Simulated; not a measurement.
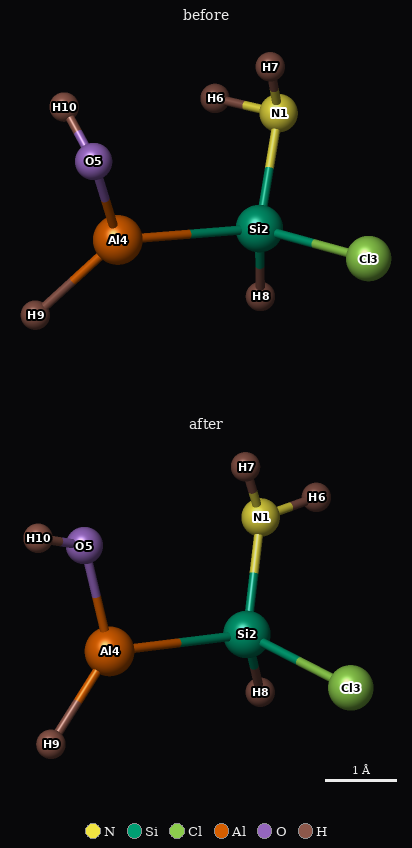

The structure of AlSiNH5OCl (coarse preliminary run) before (top) and after (bottom) a relaxation, at one scale.

The picture is a ball-and-stick view, seen from a free direction.

The start comes from a force field.

Method: RKS PBE-D4/def2-SVP.

Input file:
```yaml
crystal:
  periodic: [false, false, false]
  atoms:
    - {symbol: N, position_ang: [-0.301300, -1.722200, -0.903500]}
    - {symbol: Si, position_ang: [0.282300, -0.986800, 0.605700]}
    - {symbol: Cl, position_ang: [2.316400, -1.319900, 0.704500]}
    - {symbol: Al, position_ang: [-0.055300, 1.350000, 0.650800]}
    - {symbol: O, position_ang: [0.566200, 2.409900, -0.675300]}
    - {symbol: H, position_ang: [-1.368500, -1.433100, -0.950000]}
    - {symbol: H, position_ang: [0.129500, -1.152200, -1.694100]}
    - {symbol: H, position_ang: [-0.339800, -1.606400, 1.745100]}
    - {symbol: H, position_ang: [-1.019100, 1.985800, 1.860400]}
    - {symbol: H, position_ang: [-0.127300, 2.423800, -1.340700]}
basis:
  gaussian: {orbitals: def2-SVP}
hamiltonian: {xc: pbe, dispersion: d4}
relax: {f_tol: 0.03, max_steps: 200}
```

Launched with:
```bash
dft run in.yaml --threads 4 --pin off --events-out ev --progress --plain --max-ram 10444MiB
```

Describe what moved and what it gained.

Answer. The largest move after the best rigid fit is that of H6, 1.44 Å. By element the largest moves are H 1.44 Å, O 0.70 Å, Cl 0.40 Å, Si 0.26 Å, N 0.26 Å, Al 0.12 Å. Among the contacts that change: Si2–Cl3 2.064 → 2.148 Å, N1–H6 1.107 → 1.024 Å, Al4–O5 1.808 → 1.728 Å, Si2–Al4 2.361 → 2.432 Å. Bond angles that change, for instance: Al4–O5–H10 105.6° → 124.0°, Si2–N1–H6 104.1° → 120.3°, Al4–Si2–H8 110.4° → 122.4°. Among other motions, groups turn about Al4–O5 by about 95°, Si2–Al4 by about 35°. Over 16 accepted moves (19 points after the start) the energy falls by 92.9 kJ/mol. Largest force component: 2.1 eV/Å at the start, 0.023 eV/Å at the end. The line search rejected the trial steps at points 6, 10, 14 of the run, counted from 0.

Run time: the run behind this (10 atoms in its input) took 28 s on 4 threads of Intel Xeon at 2.8 GHz. The host was shared, so the time is rough. The program was a development build.
